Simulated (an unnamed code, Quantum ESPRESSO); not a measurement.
# Conductance against width: a Pt chain with one bond drawn out, part 4 of 5

How fast does transmission decay with width? The series: a Pt chain with one bond drawn out.

Quantum ESPRESSO 7.5; plane-wave DFT, PBE, GBRV ultrasoft pseudopotentials; cross-check by the unnamed code with PAW datasets.

So far. Step 6 (The open system, 0.8 Å): T goes from 3.81 to 2.38, a factor of 1.6. Step 7 (The same in the unnamed code, 0.8 Å): the unnamed code finds T = 2.18 against pwcond's 2.38.

### Step 8. SCF with pw.x, 1.4 Å

Level of this step: plane-wave DFT, PBE, GBRV ultrasoft pseudopotentials (Quantum ESPRESSO 7.5).

The input, j2.scf.in:

```
&control
  prefix = 'j2.scf'
  outdir = './out'
  pseudo_dir = './pseudo'
  calculation = 'scf'
  tprnfor = .true.
/
&system
  ibrav = 0
  nat = 14
  ntyp = 1
  ecutwfc = 34
  ecutrho = 170
  occupations = 'smearing'
  smearing = 'mv'
  degauss = 0.01
/
&electrons
  conv_thr = 1e-07
  mixing_beta = 0.25
  electron_maxstep = 120
  mixing_mode = 'local-TF'
/
ATOMIC_SPECIES
  Pt  195.0840  pt_pbe_v1.4.uspp.F.UPF
CELL_PARAMETERS angstrom
  7.50000000000000 0.00000000000000 0.00000000000000
  0.00000000000000 7.50000000000000 0.00000000000000
  0.00000000000000 0.00000000000000 35.00000000000000
ATOMIC_POSITIONS crystal
  Pt  0.500000000000 0.500000000000 0.000000000000
  Pt  0.500000000000 0.500000000000 0.068571428571
  Pt  0.500000000000 0.500000000000 0.137142857143
  Pt  0.500000000000 0.500000000000 0.205714285714
  Pt  0.500000000000 0.500000000000 0.274285714286
  Pt  0.500000000000 0.500000000000 0.342857142857
  Pt  0.500000000000 0.500000000000 0.411428571429
  Pt  0.500000000000 0.500000000000 0.520000000000
  Pt  0.500000000000 0.500000000000 0.588571428571
  Pt  0.500000000000 0.500000000000 0.657142857143
  Pt  0.500000000000 0.500000000000 0.725714285714
  Pt  0.500000000000 0.500000000000 0.794285714286
  Pt  0.500000000000 0.500000000000 0.862857142857
  Pt  0.500000000000 0.500000000000 0.931428571429
K_POINTS automatic
  1 1 3 0 0 0
```

Run with:

```sh
OMP_NUM_THREADS=1 mpirun -n 8 pw.x -nk 1 -in j2.scf.in > j2.scf.out
```

Numbers of over 12 decimals in the logs are rounded to 6 here.

Output:

```text
[banner, memory and clock lines left out]
Program PWSCF v.7.5 starts
[...]
Message from routine setup:
[...]
number of electrons       =       224.00
     number of Kohn-Sham states=          134
     kinetic-energy cutoff     =      34.0000  Ry
     charge density cutoff     =     170.0000  Ry
[...]
number of k points=     2  Marzari-Vanderbilt smearing, width (Ry)=  0.0100
[...]
Dense  grid:   497247 G-vectors     FFT dimensions: (  60,  60, 288)
[...]
negative rho (up, down):  2.767E+00 0.000E+00
     Starting wfcs are  168 randomized atomic wfcs
[...]
negative rho (up, down):  2.992E+00 0.000E+00
[...]
estimated scf accuracy    <      28.93647066 Ry
[...]
negative rho (up, down):  3.561E+00 0.000E+00
[...]
estimated scf accuracy    <      14.44807114 Ry
[...]
negative rho (up, down):  3.556E+00 0.000E+00
[...]
estimated scf accuracy    <       1.29458063 Ry
[...]
negative rho (up, down):  3.457E+00 0.000E+00
[...]
estimated scf accuracy    <       0.44960436 Ry
[...]
negative rho (up, down):  3.337E+00 0.000E+00
[...]
estimated scf accuracy    <       0.14761303 Ry
[...]
negative rho (up, down):  3.181E+00 0.000E+00
[...]
estimated scf accuracy    <       0.09430913 Ry
[...]
negative rho (up, down):  2.936E+00 0.000E+00
[...]
estimated scf accuracy    <       0.04719392 Ry
[...]
negative rho (up, down):  2.760E+00 0.000E+00
[...]
estimated scf accuracy    <       0.00908651 Ry
[...]
negative rho (up, down):  2.630E+00 0.000E+00
[...]
estimated scf accuracy    <       0.00429819 Ry
[...]
negative rho (up, down):  2.555E+00 0.000E+00
[...]
estimated scf accuracy    <       0.00134645 Ry
[...]
negative rho (up, down):  2.511E+00 0.000E+00
[...]
estimated scf accuracy    <       0.00047599 Ry
[...]
negative rho (up, down):  2.510E+00 0.000E+00
[...]
estimated scf accuracy    <       0.00019910 Ry
[...]
negative rho (up, down):  2.505E+00 0.000E+00
[...]
estimated scf accuracy    <       0.00002382 Ry
[...]
negative rho (up, down):  2.505E+00 0.000E+00
[...]
estimated scf accuracy    <       0.00001151 Ry
[...]
negative rho (up, down):  2.505E+00 0.000E+00
[...]
estimated scf accuracy    <       0.00000504 Ry
[...]
negative rho (up, down):  2.506E+00 0.000E+00
[...]
estimated scf accuracy    <       0.00000051 Ry
[...]
negative rho (up, down):  2.506E+00 0.000E+00
[...]
estimated scf accuracy    <       0.00000032 Ry
[...]
negative rho (up, down):  2.506E+00 0.000E+00
[...]
estimated scf accuracy    <       0.00000021 Ry
[...]
negative rho (up, down):  2.506E+00 0.000E+00
[...]
estimated scf accuracy    <       0.00000012 Ry
[...]
negative rho (up, down):  2.506E+00 0.000E+00
[...]
the Fermi energy is    -3.0934 ev
!    total energy              =   -2946.85981077 Ry
     estimated scf accuracy    <       0.00000007 Ry
     smearing contrib. (-TS)   =       0.00089877 Ry
     internal energy E=F+TS    =   -2946.86070954 Ry
[...]
one-electron contribution =   -3416.03788495 Ry
     hartree contribution      =    1711.46887458 Ry
     xc contribution           =    -793.35010192 Ry
     ewald contribution        =    -448.94159725 Ry
     convergence has been achieved in  20 iterations
     negative rho (up, down):  2.506E+00 0.000E+00
[...]
Total force =     0.053499     Total SCF correction =     0.000800
[...]
```

Read from the output:

| Property | Result |
| --- | --- |
| free energy | -40094.0703 eV |
| Fermi energy | -3.093 eV |

### Step 9. The open system, 1.4 Å

The input, j2.cond.in:

```
&inputcond
  outdir = './out'
  prefixt = 'j2.scf'
  tran_file = 'j2.cond.dat'
  bdl = 0.6400000000
  bds = 4.6666666667
  ikind = 1
  ewind = 4.0
  epsproj = 1e-05
  nz1 = 7
  energy0 = 2.0
  denergy = -0.1
/
1
  0.00000000 0.00000000 1.00000000
41
```

Run with:

```sh
OMP_NUM_THREADS=1 mpirun -n 8 pwcond.x -in j2.cond.in > j2.cond.out
```

Output:

```text
[banner, memory and clock lines left out]
Program PWCOND v.7.5 starts
[citation notice left out]

[...]
./out/j2.scf.save/

[...]
negative rho (up, down):  2.506E+00 0.000E+00
     Reading collected, re-writing distributed wavefunctions

===== INPUT FILE containing all the regions =====

     GEOMETRY:

     lattice parameter (alat)  =      14.1729  a.u.
     the volume                =   13285.7835 (a.u.)^3
     the cross section         =     200.8724 (a.u.)^2
     l of the unit cell        =       4.6667 (alat)
[...]
T_tot    -0.30000      0.12715E+01
   T_tot    -0.40000      0.10647E+01
   T_tot    -0.50000      0.91052E+00
   T_tot    -0.60000      0.75438E+00
   T_tot    -0.70000      0.67817E+00
   T_tot    -0.80000      0.64687E+00
   T_tot    -0.90000      0.63457E+00
   T_tot    -1.00000      0.63948E+00
   T_tot    -1.10000      0.65268E+00
   T_tot    -1.20000      0.61551E+00
   T_tot    -1.30000      0.50462E+00
   T_tot    -1.40000      0.41457E+00
   T_tot    -1.50000      0.37840E+00
   T_tot    -1.60000      0.37911E+00
   T_tot    -1.70000      0.29071E+00
   T_tot    -1.80000      0.26264E+00
   T_tot    -1.90000      0.24041E+00
   T_tot    -2.00000      0.22086E+00

[...]
```

Read from the output:

- transmission at the Fermi level, one spin: 0.7985
- conductance: 0.7985 G₀

Per spin. Table of transmission by energy, zero at the Fermi level:

| energy (eV) | transmission |
| --- | --- |
| -2.0000 | 0.110 |
| -1.8000 | 0.131 |
| -1.5000 | 0.189 |
| -1.3000 | 0.252 |
| -1.0000 | 0.320 |
| -0.8000 | 0.323 |
| -0.5000 | 0.455 |
| -0.3000 | 0.636 |
| -0.1000 | 0.808 |
| 0.0000 | 0.799 |
| 0.2000 | 0.715 |
| 0.5000 | 0.610 |
| 0.7000 | 0.550 |
| 1.0000 | 0.554 |
| 1.2000 | 0.572 |
| 1.5000 | 0.604 |
| 1.7000 | 0.628 |
| 2.0000 | 0.666 |

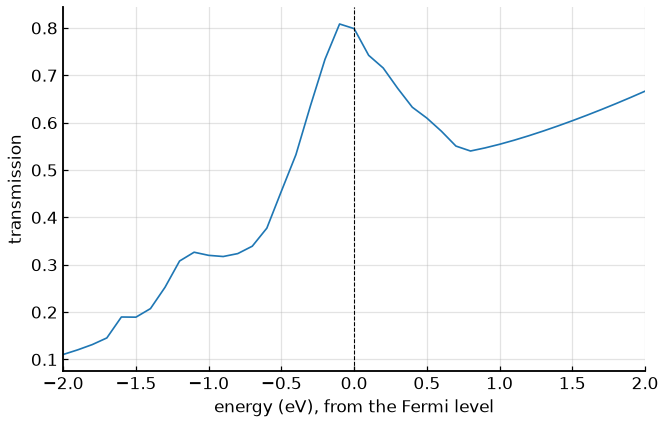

Transmission against energy.

The run is unpolarised; a magnetic state was not tried, may lie lower and would change T.

T goes from 2.38 to 0.799, a factor of 3.0.

### Step 10. The same in the unnamed code, 1.4 Å

Level of this step: plane-wave DFT, PBE, unnamed-code PAW (unnamed code).

The input, input.yaml:

```yaml
crystal:
  lattice:
    - [7.5, 0.0, 0.0]
    - [0.0, 7.5, 0.0]
    - [0.0, 0.0, 35.0]
  atoms:
    - { symbol: Pt, position: [0.5, 0.5, 0.0] }
    - { symbol: Pt, position: [0.5, 0.5, 0.0685714286] }
    - { symbol: Pt, position: [0.5, 0.5, 0.1371428571] }
    - { symbol: Pt, position: [0.5, 0.5, 0.2057142857] }
    - { symbol: Pt, position: [0.5, 0.5, 0.2742857143] }
    - { symbol: Pt, position: [0.5, 0.5, 0.3428571429] }
    - { symbol: Pt, position: [0.5, 0.5, 0.4114285714] }
    - { symbol: Pt, position: [0.5, 0.5, 0.52] }
    - { symbol: Pt, position: [0.5, 0.5, 0.5885714286] }
    - { symbol: Pt, position: [0.5, 0.5, 0.6571428571] }
    - { symbol: Pt, position: [0.5, 0.5, 0.7257142857] }
    - { symbol: Pt, position: [0.5, 0.5, 0.7942857143] }
    - { symbol: Pt, position: [0.5, 0.5, 0.8628571429] }
    - { symbol: Pt, position: [0.5, 0.5, 0.9314285714] }
kpoints:
  mp_grid: { grid: [1, 1, 4] }
hamiltonian:
  xc: pbe
scf:
  occupations: { method: fermi_dirac, width: 0.1 }
  convergence: { dr2_threshold: 1.0e-08 }
output:
  transmission:
    leads: [[0, 1]]
    e_range: [-2.0, 2.0]
    de: 0.05
    kmesh: [1, 1]
    reduced_basis: true
  write_potential: true
  write_density: true
  volumetric_format: npy
```

Run with:

```sh
dft run input.yaml --threads 8 --pin off --max-ram 16384MiB --backend cpu --events-out ev --progress --plain --runs-dir out
```

Output:

```text
[...]
Crystal: 14 atoms, lattice volume = 1968.750 Å³
Basis set: ecut = 420 eV, 38533 PW (Γ)
Bands: 152, of which v1, the nominal top of the filled ones, is band 126 counted from 1 (125 counted from 0)
Symmetry: 16 space group operations
[...]
k-points: 3 of 4
[...]
k-point 2: bands = [... 122 lower, -3.2510, -3.2510, -3.2047, -3.0217, -2.9412, -2.9412, -2.8495, -2.7524, ... 22 higher]
--- Transmission ---
  basis      : 497 plane waves across, 44 finite elements along
  points     : 1, standing for a mesh of 1 x 1
[...]
channels       : 4.000000e0 a spin
[...]
junction   : crystal 0 to crystal 0, -0.50 to 32.10 Å
    transmission   : 7.332557e-1 a spin
[...]
[key lines of the parts left out:]
SCF converged after 12 iterations
Free energy (F): -175284.136070 eV
Fermi energy:    -3.016526 eV
```

The job ended after 28 s (8 threads; peak memory 3.9 GiB).

Read from the output:

| Property | Result |
| --- | --- |
| free energy | -175284.1361 eV |
| energy at zero smearing | -175283.6581 eV |
| smearing term TS | 0.9559 eV |
| Fermi energy | -3.017 eV |
| transmission at the Fermi level, one spin | 0.7333 |
| step of the lead's Hamiltonian over a period | 17.3 meV |

Per spin. The transmission by energy, zero at the Fermi level:

| energy (eV) | transmission |
| --- | --- |
| -2.0000 | 0.108 |
| -1.7500 | 0.133 |
| -1.5000 | 0.190 |
| -1.2500 | 0.259 |
| -1.0000 | 0.327 |
| -0.7500 | 0.359 |
| -0.5000 | 0.462 |
| -0.4500 | 0.637 |
| -0.2500 | 0.628 |
| 0.0000 | 0.733 |
| 0.2500 | 0.690 |
| 0.5000 | 0.602 |
| 0.7500 | 0.551 |
| 1.0000 | 0.548 |
| 1.2500 | 0.572 |
| 1.5000 | 0.600 |
| 1.7500 | 0.631 |
| 2.0000 | 0.664 |

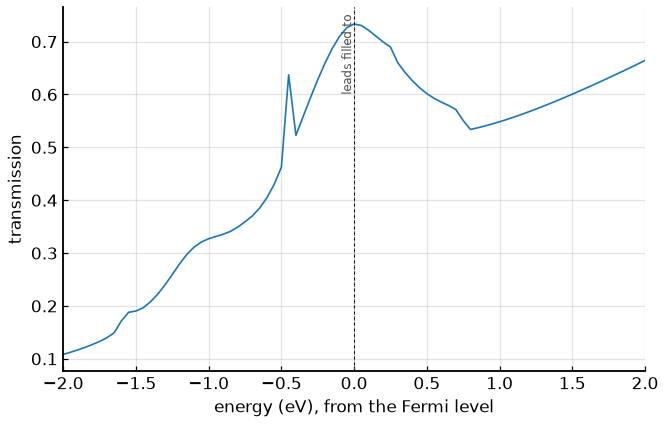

Transmission, plotted against energy.

The unnamed code finds T = 0.733 against pwcond's 0.799.

### Step 11. Ground state, 2.2 Å

Level of this step: plane-wave DFT, PBE, GBRV ultrasoft pseudopotentials (Quantum ESPRESSO 7.5).

The input, j3.scf.in:

```
&control
  prefix = 'j3.scf'
  outdir = './out'
  pseudo_dir = './pseudo'
  calculation = 'scf'
  tprnfor = .true.
/
&system
  ibrav = 0
  nat = 14
  ntyp = 1
  ecutwfc = 34
  ecutrho = 170
  occupations = 'smearing'
  smearing = 'mv'
  degauss = 0.01
/
&electrons
  conv_thr = 1e-07
  mixing_beta = 0.25
  electron_maxstep = 120
  mixing_mode = 'local-TF'
/
ATOMIC_SPECIES
  Pt  195.0840  pt_pbe_v1.4.uspp.F.UPF
CELL_PARAMETERS angstrom
  7.50000000000000 0.00000000000000 0.00000000000000
  0.00000000000000 7.50000000000000 0.00000000000000
  0.00000000000000 0.00000000000000 35.80000000000000
ATOMIC_POSITIONS crystal
  Pt  0.500000000000 0.500000000000 0.000000000000
  Pt  0.500000000000 0.500000000000 0.067039106145
  Pt  0.500000000000 0.500000000000 0.134078212291
  Pt  0.500000000000 0.500000000000 0.201117318436
  Pt  0.500000000000 0.500000000000 0.268156424581
  Pt  0.500000000000 0.500000000000 0.335195530726
  Pt  0.500000000000 0.500000000000 0.402234636872
  Pt  0.500000000000 0.500000000000 0.530726256983
  Pt  0.500000000000 0.500000000000 0.597765363128
  Pt  0.500000000000 0.500000000000 0.664804469274
  Pt  0.500000000000 0.500000000000 0.731843575419
  Pt  0.500000000000 0.500000000000 0.798882681564
  Pt  0.500000000000 0.500000000000 0.865921787709
  Pt  0.500000000000 0.500000000000 0.932960893855
K_POINTS automatic
  1 1 3 0 0 0
```

Run with:

```sh
OMP_NUM_THREADS=1 mpirun -n 8 pw.x -nk 1 -in j3.scf.in > j3.scf.out
```

Output:

```text
[banner, memory and clock lines left out]
Program PWSCF v.7.5 starts
[...]
Message from routine setup:
[...]
number of electrons       =       224.00
     number of Kohn-Sham states=          134
     kinetic-energy cutoff     =      34.0000  Ry
     charge density cutoff     =     170.0000  Ry
[...]
number of k points=     2  Marzari-Vanderbilt smearing, width (Ry)=  0.0100
[...]
Dense  grid:   508725 G-vectors     FFT dimensions: (  60,  60, 288)
[...]
negative rho (up, down):  2.772E+00 0.000E+00
     Starting wfcs are  168 randomized atomic wfcs
[...]
negative rho (up, down):  3.014E+00 0.000E+00
[...]
estimated scf accuracy    <      28.94623008 Ry
[...]
negative rho (up, down):  3.605E+00 0.000E+00
[...]
estimated scf accuracy    <      14.49640536 Ry
[...]
negative rho (up, down):  3.604E+00 0.000E+00
[...]
estimated scf accuracy    <       1.37546016 Ry
[...]
negative rho (up, down):  3.499E+00 0.000E+00
[...]
estimated scf accuracy    <       0.48216934 Ry
[...]
negative rho (up, down):  3.417E+00 0.000E+00
[...]
estimated scf accuracy    <       0.15561152 Ry
[...]
negative rho (up, down):  3.218E+00 0.000E+00
[...]
estimated scf accuracy    <       0.10098763 Ry
[...]
negative rho (up, down):  2.973E+00 0.000E+00
[...]
estimated scf accuracy    <       0.04669776 Ry
[...]
negative rho (up, down):  2.767E+00 0.000E+00
[...]
estimated scf accuracy    <       0.01357999 Ry
[...]
negative rho (up, down):  2.623E+00 0.000E+00
[...]
estimated scf accuracy    <       0.00590424 Ry
[...]
negative rho (up, down):  2.553E+00 0.000E+00
[...]
estimated scf accuracy    <       0.00166647 Ry
[...]
negative rho (up, down):  2.524E+00 0.000E+00
[...]
estimated scf accuracy    <       0.00055158 Ry
[...]
negative rho (up, down):  2.524E+00 0.000E+00
[...]
estimated scf accuracy    <       0.00024477 Ry
[...]
negative rho (up, down):  2.517E+00 0.000E+00
[...]
estimated scf accuracy    <       0.00004173 Ry
[...]
negative rho (up, down):  2.514E+00 0.000E+00
[...]
estimated scf accuracy    <       0.00001824 Ry
[...]
negative rho (up, down):  2.514E+00 0.000E+00
[...]
estimated scf accuracy    <       0.00000335 Ry
[...]
negative rho (up, down):  2.514E+00 0.000E+00
[...]
estimated scf accuracy    <       0.00000090 Ry
[...]
negative rho (up, down):  2.514E+00 0.000E+00
[...]
estimated scf accuracy    <       0.00000056 Ry
[...]
negative rho (up, down):  2.515E+00 0.000E+00
[...]
estimated scf accuracy    <       0.00000031 Ry
[...]
negative rho (up, down):  2.515E+00 0.000E+00
[...]
estimated scf accuracy    <       0.00000010 Ry
[...]
negative rho (up, down):  2.515E+00 0.000E+00
[...]
the Fermi energy is    -3.1106 ev
!    total energy              =   -2946.84800432 Ry
     estimated scf accuracy    <       0.00000006 Ry
     smearing contrib. (-TS)   =       0.00019488 Ry
     internal energy E=F+TS    =   -2946.84819920 Ry
[...]
one-electron contribution =   -3487.81340651 Ry
     hartree contribution      =    1747.19595596 Ry
     xc contribution           =    -793.38251493 Ry
     ewald contribution        =    -412.84823372 Ry
     convergence has been achieved in  20 iterations
     negative rho (up, down):  2.515E+00 0.000E+00
[...]
Total force =     0.069998     Total SCF correction =     0.000766
[...]
```

This step gave:

* free energy: -40093.9096 eV
* Fermi energy: -3.111 eV

(Part 4 of 5 ends here.)

[Logs are printed without paths, hosts, clocks, repeated set-up lines and the standing remarks that a program may print on its own settings, such as how far it seeks lower states.]

[Hosts, paths, dates, database ids (printed as entryN), source tags and the programs' standing remarks are cut or masked in the printed files.]

[Maps of the electrostatic potential energy from the unnamed code leave out the sawtooth potential of an applied field or a dipole correction, so their vacuum need not be flat; planar profiles and work functions include it.]
